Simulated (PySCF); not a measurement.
## Run report: C₇H₁₆N₂Si, geometry relaxation (part 3 of 3)

The same run, continued: C₇H₁₆N₂Si; PBE0-D3(BJ)/def2-SVP geometry optimisation, gas phase (PySCF 2.14.0). 

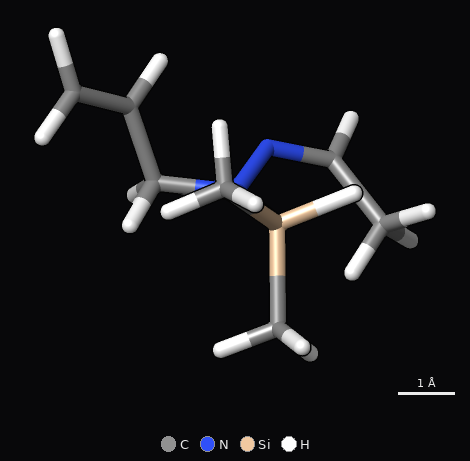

**Figure 1.** The geometry at step 20 of the log (stick view, seen at a tilt).

**Trajectory as extended XYZ, continued**
```
26
Properties=species:S:1:pos:R:3:forces:R:3 step=16 energy=-18351.44798
C     3.2635   -0.8336    1.2359   -0.0053   0.0036  -0.0044
C     2.1548   -1.3299    0.6871   -0.0033  -0.0080   0.0035
C     1.4504   -0.7520   -0.5040    0.0381   0.0150   0.0133
N     0.0114   -0.5953   -0.3174    0.0286  -0.0408  -0.0813
N    -0.5796   -1.8156   -0.2003   -0.0584   0.0028   0.0416
C    -1.8251   -2.0134   -0.4087    0.0222   0.0048  -0.0081
C    -2.8767   -1.0718   -0.9027    0.0065   0.0129  -0.0036
Si   -0.5837    0.9854    0.2335   -0.0088  -0.0062   0.0323
C     0.6643    1.7553    1.4057   -0.0144  -0.0036   0.0053
C    -0.8746    2.1762   -1.1916   -0.0047  -0.0053   0.0024
H     3.7425    0.0699    0.8422    0.0043   0.0015   0.0046
H     3.7391   -1.3088    2.0983    0.0050  -0.0018  -0.0073
H     1.6865   -2.2337    1.0929   -0.0082   0.0094   0.0077
H     1.6133   -1.4076   -1.3783   -0.0048   0.0072  -0.0026
H     1.8844    0.2261   -0.7690   -0.0007   0.0089  -0.0004
H    -2.1304   -3.0577   -0.2591    0.0008   0.0011  -0.0026
H    -3.5428   -1.6074   -1.5966   -0.0059   0.0016   0.0055
H    -2.4351   -0.2210   -1.4423    0.0031   0.0007   0.0019
H    -3.5076   -0.6691   -0.0944   -0.0004   0.0007   0.0047
H    -1.8502    0.7313    0.9787   -0.0011  -0.0121  -0.0031
H     0.2133    2.6400    1.8839    0.0034   0.0045  -0.0113
H     0.9597    1.0464    2.1926   -0.0040   0.0058   0.0066
H     1.5776    2.0862    0.8881    0.0084  -0.0061  -0.0044
H    -1.6117    1.8002   -1.9164   -0.0035   0.0037   0.0041
H     0.0677    2.3565   -1.7336   -0.0005  -0.0039  -0.0013
H    -1.2329    3.1467   -0.8115    0.0037   0.0036  -0.0032
26
Properties=species:S:1:pos:R:3:forces:R:3 step=17 energy=-18351.44832
C     3.2727   -0.8259    1.2119    0.0023   0.0001  -0.0011
C     2.1519   -1.3199    0.6861   -0.0117  -0.0087  -0.0062
C     1.4411   -0.7582   -0.5096    0.0793   0.0144   0.0005
N     0.0043   -0.5973   -0.3217   -0.0137  -0.0303  -0.0415
N    -0.5894   -1.8155   -0.1797   -0.0407   0.0191   0.0210
C    -1.8348   -2.0095   -0.3911    0.0077  -0.0175  -0.0052
C    -2.8777   -1.0710   -0.9088    0.0128   0.0095  -0.0053
Si   -0.5841    0.9832    0.2384   -0.0065  -0.0055   0.0111
C     0.6601    1.7471    1.4182   -0.0086   0.0039  -0.0014
C    -0.8610    2.1774   -1.1867   -0.0035   0.0023   0.0157
H     3.7564    0.0651    0.7960    0.0045  -0.0007   0.0023
H     3.7555   -1.2918    2.0754   -0.0021   0.0039  -0.0048
H     1.6782   -2.2105    1.1143   -0.0034   0.0062   0.0042
H     1.6023   -1.4251   -1.3761   -0.0120   0.0045   0.0075
H     1.8753    0.2155   -0.7912   -0.0048   0.0099   0.0045
H    -2.1470   -3.0492   -0.2242   -0.0036   0.0044   0.0016
H    -3.5372   -1.6131   -1.6040   -0.0054   0.0009   0.0070
H    -2.4265   -0.2282   -1.4529    0.0050   0.0053  -0.0006
H    -3.5168   -0.6575   -0.1125    0.0004   0.0028   0.0058
H    -1.8558    0.7320    0.9755   -0.0013  -0.0164  -0.0036
H     0.2136    2.6400    1.8857    0.0037  -0.0007  -0.0102
H     0.9438    1.0419    2.2125   -0.0057   0.0029   0.0070
H     1.5799    2.0657    0.9043    0.0104  -0.0072   0.0003
H    -1.5989    1.8072   -1.9135   -0.0057   0.0010  -0.0006
H     0.0846    2.3502   -1.7253   -0.0009  -0.0049  -0.0038
H    -1.2124    3.1510   -0.8079    0.0032   0.0009  -0.0040
26
Properties=species:S:1:pos:R:3:forces:R:3 step=18 energy=-18351.44863
C     3.2840   -0.8179    1.1841    0.0044   0.0122  -0.0149
C     2.1476   -1.3049    0.6863   -0.0213  -0.0188   0.0072
C     1.4337   -0.7648   -0.5176    0.0851  -0.0009  -0.0222
N    -0.0025   -0.6011   -0.3332   -0.0594  -0.0140   0.0110
N    -0.6005   -1.8160   -0.1644    0.0153   0.0153   0.0071
C    -1.8463   -2.0048   -0.3761   -0.0033  -0.0039  -0.0058
C    -2.8774   -1.0652   -0.9149   -0.0023  -0.0082  -0.0013
Si   -0.5845    0.9763    0.2442   -0.0004   0.0039  -0.0151
C     0.6563    1.7329    1.4315    0.0031   0.0110  -0.0092
C    -0.8492    2.1777   -1.1771   -0.0047   0.0106   0.0212
H     3.7766    0.0512    0.7337    0.0155   0.0011   0.0131
H     3.7712   -1.2667    2.0544   -0.0095   0.0042  -0.0096
H     1.6621   -2.1735    1.1454   -0.0016   0.0000  -0.0012
H     1.5950   -1.4461   -1.3730   -0.0152   0.0003   0.0120
H     1.8668    0.2040   -0.8185   -0.0095   0.0039   0.0092
H    -2.1691   -3.0379   -0.1889   -0.0002   0.0068   0.0004
H    -3.5379   -1.6117   -1.6058   -0.0034   0.0014   0.0045
H    -2.4149   -0.2344   -1.4673    0.0083   0.0062  -0.0028
H    -3.5178   -0.6361   -0.1278    0.0004   0.0066   0.0012
H    -1.8600    0.7238    0.9741    0.0000  -0.0158  -0.0015
H     0.2181    2.6394    1.8804    0.0033  -0.0042  -0.0052
H     0.9222    1.0357    2.2388   -0.0092  -0.0005   0.0048
H     1.5861    2.0305    0.9226    0.0085  -0.0078   0.0067
H    -1.5925    1.8178   -1.9034   -0.0049  -0.0017  -0.0026
H     0.0981    2.3389   -1.7164   -0.0017  -0.0053  -0.0054
H    -1.1872    3.1558   -0.7977    0.0025  -0.0022  -0.0016
26
Properties=species:S:1:pos:R:3:forces:R:3 step=19 energy=-18351.44875
C     3.2905   -0.8181    1.1613    0.0109  -0.0120   0.0151
C     2.1429   -1.2980    0.6825   -0.0033   0.0146  -0.0104
C     1.4261   -0.7700   -0.5248    0.0391   0.0082  -0.0214
N    -0.0100   -0.6020   -0.3379   -0.0168   0.0221   0.0313
N    -0.6090   -1.8129   -0.1404    0.0061   0.0041  -0.0133
C    -1.8545   -1.9980   -0.3562   -0.0294  -0.0217  -0.0013
C    -2.8738   -1.0627   -0.9239    0.0062  -0.0032  -0.0001
Si   -0.5842    0.9751    0.2485    0.0045   0.0061  -0.0185
C     0.6580    1.7247    1.4385    0.0109   0.0105  -0.0124
C    -0.8444    2.1822   -1.1685   -0.0053   0.0058   0.0084
H     3.7975    0.0357    0.6976   -0.0128  -0.0028  -0.0101
H     3.7763   -1.2614    2.0348   -0.0015   0.0000   0.0058
H     1.6490   -2.1511    1.1614    0.0057  -0.0028  -0.0028
H     1.5820   -1.4609   -1.3733   -0.0060  -0.0041   0.0062
H     1.8578    0.1956   -0.8382   -0.0030  -0.0043   0.0077
H    -2.1866   -3.0238   -0.1470   -0.0024  -0.0003   0.0033
H    -3.5317   -1.6177   -1.6106    0.0007  -0.0007   0.0031
H    -2.3977   -0.2465   -1.4868    0.0035   0.0036  -0.0032
H    -3.5193   -0.6137   -0.1522    0.0054   0.0067   0.0013
H    -1.8604    0.7213    0.9763   -0.0040  -0.0120   0.0002
H     0.2293    2.6423    1.8736    0.0019   0.0010   0.0010
H     0.9075    1.0329    2.2556   -0.0093  -0.0025   0.0037
H     1.5965    2.0028    0.9344    0.0013  -0.0084   0.0085
H    -1.5944    1.8301   -1.8919   -0.0031  -0.0018   0.0002
H     0.1019    2.3344   -1.7122   -0.0019  -0.0031  -0.0049
H    -1.1712    3.1632   -0.7873    0.0025  -0.0027   0.0028
26
Properties=species:S:1:pos:R:3:forces:R:3 step=20 energy=-18351.44919
C     3.2900   -0.8273    1.1669    0.0039   0.0003  -0.0004
C     2.1421   -1.3016    0.6831    0.0005   0.0012   0.0015
C     1.4312   -0.7692   -0.5255   -0.0142  -0.0056  -0.0053
N    -0.0068   -0.6022   -0.3420   -0.0032   0.0255   0.0258
N    -0.6074   -1.8127   -0.1471    0.0213  -0.0035  -0.0070
C    -1.8538   -1.9957   -0.3607   -0.0166   0.0006  -0.0011
C    -2.8703   -1.0554   -0.9253   -0.0053  -0.0084   0.0028
Si   -0.5833    0.9728    0.2483    0.0034   0.0043  -0.0116
C     0.6625    1.7248    1.4331    0.0048   0.0059  -0.0059
C    -0.8559    2.1818   -1.1644   -0.0034   0.0034  -0.0012
H     3.7999    0.0252    0.7042   -0.0017  -0.0015  -0.0020
H     3.7715   -1.2728    2.0416   -0.0027   0.0002   0.0032
H     1.6432   -2.1533    1.1590    0.0038  -0.0047  -0.0041
H     1.5886   -1.4575   -1.3755    0.0004  -0.0042   0.0017
H     1.8631    0.1978   -0.8331    0.0004  -0.0026   0.0002
H    -2.1888   -3.0203   -0.1509    0.0029  -0.0022  -0.0025
H    -3.5378   -1.6079   -1.6045    0.0015  -0.0005   0.0004
H    -2.3912   -0.2455   -1.4950    0.0024   0.0006  -0.0027
H    -3.5062   -0.5975   -0.1508    0.0033   0.0049  -0.0027
H    -1.8547    0.7123    0.9828    0.0023  -0.0046   0.0004
H     0.2373    2.6469    1.8621    0.0025   0.0017   0.0008
H     0.9074    1.0372    2.2553   -0.0069  -0.0025   0.0008
H     1.6030    1.9953    0.9288    0.0022  -0.0057   0.0053
H    -1.6132    1.8318   -1.8813   -0.0023  -0.0006   0.0025
H     0.0852    2.3333   -1.7173   -0.0017  -0.0011  -0.0026
H    -1.1778    3.1628   -0.7789    0.0022  -0.0010   0.0036
26
Properties=species:S:1:pos:R:3:forces:R:3 step=21 energy=-18351.44931
C     3.2898   -0.8334    1.1646   -0.0044   0.0036  -0.0035
C     2.1401   -1.3050    0.6824    0.0047  -0.0022   0.0040
C     1.4294   -0.7713   -0.5257   -0.0385  -0.0076   0.0041
N    -0.0088   -0.6013   -0.3403    0.0229   0.0154   0.0089
N    -0.6105   -1.8107   -0.1402    0.0071  -0.0136   0.0038
C    -1.8568   -1.9924   -0.3566    0.0031   0.0161  -0.0040
C    -2.8653   -1.0515   -0.9338   -0.0102  -0.0052   0.0038
Si   -0.5821    0.9742    0.2508    0.0002   0.0022  -0.0012
C     0.6696    1.7232    1.4314   -0.0046   0.0038   0.0014
C    -0.8635    2.1852   -1.1583   -0.0002  -0.0032  -0.0071
H     3.8009    0.0170    0.6994    0.0028   0.0007   0.0028
H     3.7703   -1.2782    2.0403    0.0007  -0.0015  -0.0007
H     1.6399   -2.1555    1.1590    0.0005  -0.0029  -0.0016
H     1.5839   -1.4605   -1.3754    0.0029  -0.0017  -0.0029
H     1.8623    0.1950   -0.8332    0.0042  -0.0022  -0.0059
H    -2.1961   -3.0142   -0.1404    0.0051  -0.0027  -0.0056
H    -3.5358   -1.6063   -1.6080   -0.0006   0.0003   0.0006
H    -2.3770   -0.2529   -1.5119    0.0016  -0.0018  -0.0013
H    -3.4987   -0.5779   -0.1667    0.0012   0.0025  -0.0020
H    -1.8499    0.7114    0.9912    0.0018  -0.0001  -0.0011
H     0.2519    2.6506    1.8560    0.0030   0.0024  -0.0002
H     0.9063    1.0368    2.2571   -0.0029  -0.0010  -0.0003
H     1.6136    1.9826    0.9281    0.0016  -0.0036   0.0013
H    -1.6291    1.8382   -1.8679   -0.0026   0.0008   0.0040
H     0.0724    2.3339   -1.7206   -0.0012   0.0008  -0.0003
H    -1.1786    3.1665   -0.7683    0.0020   0.0009   0.0031
26
Properties=species:S:1:pos:R:3:forces:R:3 step=22 energy=-18351.44952
C     3.2880   -0.8466    1.1749   -0.0071   0.0027   0.0003
C     2.1406   -1.3143    0.6836    0.0035  -0.0035   0.0007
C     1.4342   -0.7717   -0.5231   -0.0301  -0.0034   0.0088
N    -0.0041   -0.5997   -0.3396    0.0274   0.0053   0.0075
N    -0.6074   -1.8095   -0.1488   -0.0077   0.0020  -0.0073
C    -1.8540   -1.9884   -0.3667    0.0049  -0.0039   0.0048
C    -2.8627   -1.0428   -0.9359    0.0008   0.0003  -0.0019
Si   -0.5804    0.9748    0.2515    0.0000  -0.0017   0.0050
C     0.6767    1.7280    1.4237   -0.0102   0.0007   0.0065
C    -0.8798    2.1845   -1.1548    0.0035  -0.0014  -0.0049
H     3.8022    0.0074    0.7197   -0.0007   0.0011   0.0005
H     3.7634   -1.2987    2.0496    0.0032  -0.0014  -0.0021
H     1.6388   -2.1691    1.1510   -0.0003  -0.0005   0.0016
H     1.5893   -1.4563   -1.3763    0.0015  -0.0003  -0.0031
H     1.8703    0.1954   -0.8232    0.0045   0.0014  -0.0093
H    -2.1926   -3.0123   -0.1593   -0.0001  -0.0011  -0.0022
H    -3.5415   -1.5939   -1.6046   -0.0002   0.0000   0.0006
H    -2.3735   -0.2477   -1.5182   -0.0029  -0.0031  -0.0007
H    -3.4867   -0.5639   -0.1645   -0.0003  -0.0016  -0.0013
H    -1.8417    0.7069    1.0016    0.0039   0.0026  -0.0013
H     0.2634    2.6593    1.8442    0.0028   0.0007  -0.0024
H     0.9108    1.0449    2.2529    0.0019  -0.0002  -0.0016
H     1.6213    1.9804    0.9184    0.0030  -0.0013  -0.0018
H    -1.6550    1.8375   -1.8538   -0.0014   0.0033   0.0034
H     0.0484    2.3338   -1.7296   -0.0007   0.0010   0.0006
H    -1.1901    3.1652   -0.7596    0.0011   0.0024  -0.0005
26
Properties=species:S:1:pos:R:3:forces:R:3 step=23 energy=-18351.44939
C     3.2894   -0.8440    1.1672   -0.0051   0.0015   0.0012
C     2.1397   -1.3134    0.6828    0.0021  -0.0030  -0.0030
C     1.4294   -0.7753   -0.5238   -0.0124  -0.0009   0.0058
N    -0.0074   -0.5999   -0.3368    0.0099   0.0007  -0.0008
N    -0.6124   -1.8087   -0.1416   -0.0058  -0.0010   0.0023
C    -1.8586   -1.9869   -0.3623    0.0105   0.0017   0.0008
C    -2.8625   -1.0423   -0.9415   -0.0010   0.0026  -0.0002
Si   -0.5797    0.9758    0.2544   -0.0019  -0.0021   0.0029
C     0.6786    1.7243    1.4283   -0.0074   0.0002   0.0055
C    -0.8760    2.1873   -1.1512    0.0035  -0.0024  -0.0011
H     3.8009    0.0086    0.7066    0.0020  -0.0005  -0.0002
H     3.7693   -1.2933    2.0408    0.0010   0.0009  -0.0004
H     1.6395   -2.1660    1.1557    0.0002  -0.0010  -0.0004
H     1.5806   -1.4643   -1.3743    0.0006   0.0002  -0.0006
H     1.8666    0.1893   -0.8309    0.0019   0.0003  -0.0049
H    -2.1997   -3.0090   -0.1505   -0.0001  -0.0006  -0.0031
H    -3.5408   -1.5960   -1.6086   -0.0014   0.0001   0.0011
H    -2.3680   -0.2534   -1.5278   -0.0011  -0.0009   0.0001
H    -3.4876   -0.5554   -0.1761   -0.0009  -0.0010   0.0005
H    -1.8422    0.7107    1.0032    0.0010   0.0009  -0.0021
H     0.2705    2.6589    1.8464    0.0014   0.0005  -0.0021
H     0.9062    1.0407    2.2589    0.0026   0.0008   0.0000
H     1.6264    1.9694    0.9252    0.0010  -0.0010  -0.0021
H    -1.6544    1.8439   -1.8482   -0.0017   0.0021   0.0013
H     0.0515    2.3332   -1.7281   -0.0002   0.0003   0.0000
H    -1.1812    3.1692   -0.7548    0.0014   0.0016  -0.0005
26
Properties=species:S:1:pos:R:3:forces:R:3 step=24 energy=-18351.44949
C     3.2882   -0.8447    1.1714   -0.0044   0.0014   0.0012
C     2.1401   -1.3142    0.6835    0.0020  -0.0019  -0.0022
C     1.4314   -0.7735   -0.5229   -0.0116  -0.0014   0.0042
N    -0.0058   -0.5997   -0.3375    0.0081   0.0011   0.0021
N    -0.6100   -1.8092   -0.1457   -0.0037  -0.0001   0.0010
C    -1.8563   -1.9882   -0.3651    0.0079   0.0017   0.0011
C    -2.8632   -1.0435   -0.9387   -0.0010   0.0014  -0.0004
Si   -0.5800    0.9757    0.2531   -0.0010  -0.0016   0.0023
C     0.6778    1.7264    1.4260   -0.0069   0.0006   0.0050
C    -0.8771    2.1863   -1.1532    0.0032  -0.0015  -0.0006
H     3.7998    0.0097    0.7140    0.0013  -0.0001   0.0003
H     3.7668   -1.2955    2.0450    0.0011   0.0004  -0.0010
H     1.6400   -2.1687    1.1531    0.0002  -0.0007  -0.0002
H     1.5845   -1.4600   -1.3751    0.0006  -0.0003  -0.0003
H     1.8684    0.1922   -0.8265    0.0019  -0.0002  -0.0053
H    -2.1955   -3.0116   -0.1563    0.0000  -0.0006  -0.0028
H    -3.5413   -1.5960   -1.6070   -0.0012   0.0001   0.0008
H    -2.3721   -0.2507   -1.5227   -0.0009  -0.0010  -0.0002
H    -3.4882   -0.5616   -0.1701   -0.0008  -0.0007   0.0002
H    -1.8420    0.7101    1.0024    0.0011   0.0003  -0.0020
H     0.2670    2.6588    1.8463    0.0016   0.0005  -0.0022
H     0.9096    1.0424    2.2552    0.0019   0.0006  -0.0002
H     1.6236    1.9760    0.9214    0.0014  -0.0015  -0.0013
H    -1.6536    1.8411   -1.8516   -0.0020   0.0021   0.0014
H     0.0510    2.3341   -1.7285   -0.0002   0.0000  -0.0002
H    -1.1852    3.1676   -0.7575    0.0014   0.0014  -0.0005
```

**Key numbers**

| quantity | value |
| --- | --- |
| outcome | converged |
| total energy | −674.403335 hartree |
| dipole moment | 1.75 D |
| point group | C1 |
| hardware | 1 CPU thread, shared host |
| wall time | 11 min |
| peak memory | 1 GiB |

Hardware: one thread of Arm Neoverse V2. The machine was shared with other jobs.
